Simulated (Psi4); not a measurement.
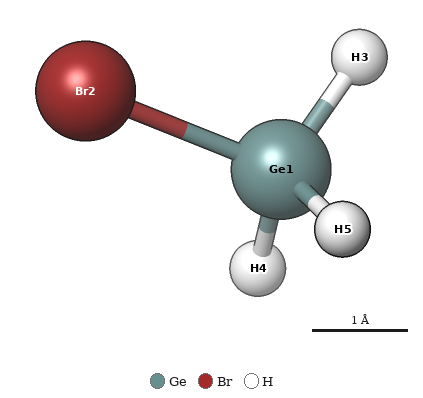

Figure 1. The structure as given in the input (ball-and-stick view, seen at a tilt; atoms are numbered from 1 in the order of the input). Sticks mark near contacts.

**Property calculation of GeH3Br**

System: GeH3Br.
Method: PBE0/def2-TZVPP, RKS, dispersion D4 (Psi4 1.11).

The geometry was optimised with PBE0/def2-TZVP.

## The input (calc.dat)
```
memory 3300 mb

molecule {
  0 1
  Ge     0.131825    -0.007428    -0.132290
  Br    -1.578709    -0.180857     1.407398
  H      0.118069     1.426243    -0.671792
  H     -0.147171    -1.026685    -1.241413
  H      1.439956    -0.320250     0.600940
  symmetry c1
}

set basis def2-TZVPP
set reference rks
set scf_type df
set dft_radial_points 99
set dft_spherical_points 590

energy_value, wavefunction = energy('pbe0-d4', return_wfn=True)
oeprop(wavefunction, 'DIPOLE', 'MULLIKEN_CHARGES', 'LOWDIN_CHARGES', 'WIBERG_LOWDIN_INDICES')
```

Launched with:
```bash
psi4 calc.dat calc.out -n 2
```

## What the program printed
```
Psi4 1.11 release

   => Loading Basis Set <=

    Name: DEF2-TZVPP
    Role: ORBITAL
    Keyword: BASIS

   => PBE0-D4(BJ,EEQ)ATM: Empirical Dispersion <=

        a1 =       0.400856
        a2 =       5.029288
       alp =      16.000000
        s6 =       1.000000
        s8 =       1.200655
        s9 =       1.000000
        ga =       3.000000
        gc =       2.000000
        wf =       6.000000

         ---------------------------------------------------------
                                   SCF
                              RKS Reference
                        2 Threads,   3147 MiB Core
         ---------------------------------------------------------

  ==> Geometry <==

    Molecular point group: c1
    Full point group: C1

    Geometry (in Angstrom), charge = 0, multiplicity = 1:

       Center              X                  Y                   Z               Mass
    ------------   -----------------  -----------------  -----------------  -----------------
         GE           0.859531662529     0.087155657485    -0.773673461758    73.921177761000
         BR          -0.851002337471    -0.086273342515     0.766014538242    78.918337600000
         H            0.845775662529     1.520826657485    -1.313175461758     1.007825032230
         H            0.580535662529    -0.932101342515    -1.882796461758     1.007825032230
         H            2.167662662529    -0.225666342515    -0.040443461758     1.007825032230

  Running in c1 symmetry.

  Rotational constants: A =      2.60793  B =      0.07855  C =      0.07855 [cm^-1]
  Rotational constants: A =  78183.63527  B =   2354.96386  C =   2354.92322 [MHz]
  Nuclear repulsion =  308.352061485220588

  Charge       = 0
  Multiplicity = 1
  Electrons    = 70
  Nalpha       = 35
  Nbeta        = 35

  ==> Algorithm <==

  SCF Algorithm Type is DF.
  DIIS enabled.
  MOM disabled.
  Fractional occupation disabled.
  Guess Type is SAD.
  Energy threshold   = 1.00e-06
  Density threshold  = 1.00e-06
  Integral threshold = 1.00e-12

  ==> Primary Basis <==

  Basis Set: DEF2-TZVPP
    Blend: DEF2-TZVPP
    Number of shells: 50
    Number of basis functions: 138
    Number of Cartesian functions: 155
    Spherical Harmonics?: true
    Max angular momentum: 3

  ==> DFT Potential <==

   => LibXC <=

    Version 7.1.2

   => Composite Functional: PBE0-D4BJEEQATM <=

    PBE0-d4bjeeqatm Hyb-GGA Exchange-Correlation Functional

    Deriv               =              1
    GGA                 =           TRUE
    Meta                =          FALSE

    Exchange Hybrid     =           TRUE
    MP2 Hybrid          =          FALSE

   => Exchange Functionals <=

    0.7500   Perdew, Burke & Ernzerhof

   => Exact (HF) Exchange <=

    0.2500               HF

   => Correlation Functionals <=

    1.0000   Perdew, Burke & Ernzerhof

   => LibXC Density Thresholds  <==

    XC_HYB_GGA_XC_PBEH:  1.00E-15

   => Molecular Quadrature <=

    Radial Scheme          =       TREUTLER
    Pruning Scheme         =           NONE
    Nuclear Scheme         =       TREUTLER

    Blocking Scheme        =         OCTREE
    BS radius alpha        =              1
    Pruning alpha          =              1
    Radial Points          =             99
    Spherical Points       =            590
    Total Points           =         274708
    Total Blocks           =           2029
    Max Points             =            256
    Max Functions          =            136
    Weights Tolerance      =       1.00E-15

   => Loading Basis Set <=

    Name: (DEF2-TZVPP AUX)
    Role: JKFIT
    Keyword: DF_BASIS_SCF

  ==> Integral Setup <==

  DFHelper Memory: AOs need 0.088 GiB; user supplied 1.481 GiB.
  SCF_SUBTYPE=INCORE selected. In-core MEM_DF algorithm will be used.
  Using in-core AOs.

  ==> MemDFJK: Density-Fitted J/K Matrices <==

    J tasked:                   Yes
    K tasked:                   Yes
    wK tasked:                   No
    Memory [MiB]:              1516
    Algorithm:                 Core
    Schwarz Cutoff:           1E-12
    Mask sparsity (%):       3.1821
    Fitting Condition:        1E-10

   => Auxiliary Basis Set <=

  Basis Set: (DEF2-TZVPP AUX)
    Blend: DEF2-UNIVERSAL-JKFIT
    Number of shells: 138
    Number of basis functions: 586
    Number of Cartesian functions: 802
    Spherical Harmonics?: true
    Max angular momentum: 5

  Cached 100.0% of DFT collocation blocks in 0.824 [GiB].

  Minimum eigenvalue in the overlap matrix is 5.7111104911E-03.
  Reciprocal condition number of the overlap matrix is 1.1595325143E-03.
    Using symmetric orthogonalization.

  ==> Pre-Iterations <==

  SCF Guess: Superposition of Atomic Densities via on-the-fly atomic UHF (no occupation information).

   -------------------------
    Irrep   Nso     Nmo
   -------------------------
     A        138     138
   -------------------------
    Total     138     138
   -------------------------

  ==> Iterations <==

                           Total Energy        Delta E     RMS |[F,P]|

   @DF-RKS iter SAD: -4647.70350458228677   -4.64770e+03   0.00000e+00
   @DF-RKS iter   1: -4650.54319939639845   -2.83969e+00   2.48289e-02 DIIS/ADIIS
   @DF-RKS iter   2: -4645.36603475724496    5.17716e+00   5.26201e-02 DIIS/ADIIS
   @DF-RKS iter   3: -4652.34799373505939   -6.98196e+00   5.76742e-03 DIIS/ADIIS
   @DF-RKS iter   4: -4652.42159483458636   -7.36011e-02   1.82849e-03 DIIS/ADIIS
   @DF-RKS iter   5: -4652.43314718837337   -1.15524e-02   2.13235e-04 DIIS/ADIIS
   @DF-RKS iter   6: -4652.43345329545627   -3.06107e-04   9.09946e-05 DIIS
   @DF-RKS iter   7: -4652.43355561079807   -1.02315e-04   1.20374e-05 DIIS
   @DF-RKS iter   8: -4652.43355705327394   -1.44248e-06   2.04605e-06 DIIS
   @DF-RKS iter   9: -4652.43355708271883   -2.94449e-08   1.24507e-07 DIIS
  Energy and wave function converged.

  ==> Post-Iterations <==

   Electrons on quadrature grid:
      Ntotal   =   69.9999993079 ; deviation = -6.921e-07

    Orbital Energies [Eh]
    ---------------------

    Doubly Occupied:

       1A   -483.250938     2A   -399.130313     3A    -62.651367
       4A    -56.424264     5A    -56.421802     6A    -56.421802
       7A    -49.947309     8A    -44.428925     9A    -44.427365
      10A    -44.427363    11A     -8.770439    12A     -6.579296
      13A     -6.571342    14A     -6.571341    15A     -6.315828
      16A     -4.473426    17A     -4.468833    18A     -4.468829
      19A     -2.665303    20A     -2.662928    21A     -2.662927
      22A     -2.656443    23A     -2.656443    24A     -1.269450
      25A     -1.267126    26A     -1.267124    27A     -1.263318
      28A     -1.263313    29A     -0.788644    30A     -0.582032
      31A     -0.386831    32A     -0.386724    33A     -0.371894
      34A     -0.303957    35A     -0.303938

    Virtual:

      36A     -0.023033    37A      0.022729    38A      0.046687
      39A      0.046824    40A      0.165325    41A      0.165366
      42A      0.176538    43A      0.195250    44A      0.196210
      45A      0.196264    46A      0.258891    47A      0.268284
      48A      0.268305    49A      0.301833    50A      0.301879
      51A      0.386634    52A      0.386768    53A      0.395860
      54A      0.443078    55A      0.445529    56A      0.445561
      57A      0.532179    58A      0.548212    59A      0.548303
      60A      0.615087    61A      0.772390    62A      0.772527
      63A      0.772660    64A      0.851002    65A      0.851052
      66A      0.929792    67A      0.929825    68A      0.970388
      69A      1.004157    70A      1.053158    71A      1.053335
      72A      1.116755    73A      1.206657    74A      1.206818
      75A      1.256046    76A      1.269341    77A      1.269396
      78A      1.368918    79A      1.386141    80A      1.386166
      81A      1.427848    82A      1.427992    83A      1.477083
      84A      1.521018    85A      1.521026    86A      1.546330
      87A      1.546653    88A      1.620744    89A      1.620791
      90A      1.622692    91A      1.636526    92A      1.636544
      93A      1.682099    94A      1.869910    95A      1.869935
      96A      2.018279    97A      2.442247    98A      2.442399
      99A      2.490365   100A      2.649788   101A      2.649842
     102A      2.745971   103A      2.754784   104A      2.754966
     105A      3.135527   106A      3.197157   107A      3.197171
     108A      3.307985   109A      3.308081   110A      3.346527
     111A      3.553271   112A      3.558689   113A      3.559339
     114A      3.638618   115A      3.662300   116A      3.662597
     117A      3.727594   118A      3.793314   119A      3.793330
     120A      3.909414   121A      3.945768   122A      3.997235
     123A      3.997332   124A      4.031597   125A      4.031643
     126A      4.064221   127A      4.102930   128A      4.103603
     129A      4.146439   130A      4.146614   131A      4.328626
     132A      4.488584   133A      4.488653   134A      4.718313
     135A      5.044422   136A      5.045132   137A      6.409543
     138A      7.520637

    Final Occupation by Irrep:
              A
    DOCC [    35 ]
    NA   [    35 ]
    NB   [    35 ]

  @DF-RKS Final Energy: -4652.43355708271883

   => Energetics <=

    Nuclear Repulsion Energy =            308.3520614852205881
    One-Electron Energy =               -7094.4783305329128780
    Two-Electron Energy =                2262.6307555449279789
    DFT Exchange-Correlation Energy =    -128.9355682683140571
    Empirical Dispersion Energy =          -0.0024753116402436
    VV10 Nonlocal Energy =                  0.0000000000000000
    Total Energy =                      -4652.4335570827197444

Computation Completed

Properties will be evaluated at   0.000000,   0.000000,   0.000000 [a0]

Properties computed using the SCF density matrix

 Multipole Moments:

 ------------------------------------------------------------------------------------
     Multipole            Electronic (a.u.)      Nuclear  (a.u.)        Total (a.u.)
 ------------------------------------------------------------------------------------

 L = 1.  Multiply by 2.5417464519 to convert [e a0] to [Debye]
 Dipole X            :         -1.9351960            2.4829213            0.5477253
 Dipole Y            :         -0.1944006            0.2503377            0.0559372
 Dipole Z            :          1.7438594           -2.2364102           -0.4925508
 Magnitude           :                                                    0.7387410

 ------------------------------------------------------------------------------------

	total time  =         80 seconds =       1.33 minutes

Properties will be evaluated at   0.000000,   0.000000,   0.000000 [a0]
OEProp: No title given, name of density matrix used for the following properties is 'SCF density'

 Multipole Moments:

 ------------------------------------------------------------------------------------
     Multipole            Electronic (a.u.)      Nuclear  (a.u.)        Total (a.u.)
 ------------------------------------------------------------------------------------

 L = 1.  Multiply by 2.5417464519 to convert [e a0] to [Debye]
 Dipole X            :         -1.9351960            2.4829213            0.5477253
 Dipole Y            :         -0.1944006            0.2503377            0.0559372
 Dipole Z            :          1.7438594           -2.2364102           -0.4925508
 Magnitude           :                                                    0.7387410

 ------------------------------------------------------------------------------------
  Mulliken Charges: (a.u.)
   Center  Symbol    Alpha    Beta     Spin     Total
       1    GE    15.84869 15.84869  0.00000  0.30262
       2    BR    17.65577 17.65577  0.00000 -0.31154
       3     H     0.49850  0.49850  0.00000  0.00300
       4     H     0.49855  0.49855  0.00000  0.00291
       5     H     0.49850  0.49850  0.00000  0.00300

   Total alpha = 35.00000, Total beta = 35.00000, Total charge = -0.00000

  Lowdin Charges: (a.u.)
   Center  Symbol    Alpha    Beta     Spin     Total
       1    GE    15.82355 15.82355  0.00000  0.35291
       2    BR    17.47075 17.47075  0.00000  0.05851
       3     H     0.56857  0.56857  0.00000 -0.13714
       4     H     0.56857  0.56857  0.00000 -0.13714
       5     H     0.56857  0.56857  0.00000 -0.13714

  Total alpha = 35.00000, Total beta = 35.00000, Total charge = -0.00000

  Wiberg Bond Indices using Orthogonal Lowdin Orbitals:

  Irrep: 1 Size: 5 x 5

                 1                   2                   3                   4                   5

    1     0.00000000000000     1.66843874111850     0.99811119500319     0.99806241040493     0.99809948689422
    2     1.66843874111850     0.00000000000000     0.05273957551369     0.05276048596153     0.05276143458286
    3     0.99811119500319     0.05273957551369     0.00000000000000     0.03990761745514     0.03986435060103
    4     0.99806241040493     0.05276048596153     0.03990761745514     0.00000000000000     0.03990006417916
    5     0.99809948689422     0.05276143458286     0.03986435060103     0.03990006417916     0.00000000000000

  Atomic Valences:

 #  #
 Irrep: 1
      1:    4.662711833420841
      2:    1.826700237176580
      3:    1.130622738573044
      4:    1.130630578000762
      5:    1.130625336257261

    Psi4 run time: 0:01:20.49
```

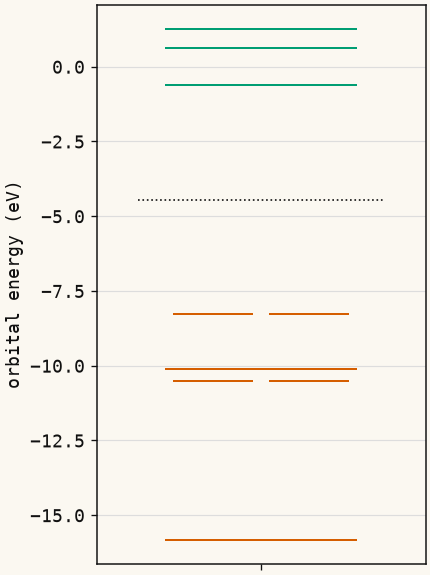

Figure 2. Orbital energies near the frontier; the dotted line parts filled from empty levels, and levels within 0.02 eV of each other stand side by side. Highest filled −8.27 eV, lowest empty −0.63 eV, 7.64 eV apart.

## Key numbers

```tsv
quantity	value
outcome	converged
total energy	−4652.433557 hartree
dispersion energy	−0.002475 hartree
basis functions	138
HOMO	−8.27 eV
LUMO	−0.63 eV
dipole moment	1.88 D
hardware	2 threads of Intel Xeon @ 2.50GHz (Skylake/Cascade Lake), 189 GiB of memory available, shared host
wall time	85 s (CPU time 1.8 min)
peak memory	1.2 GiB
```
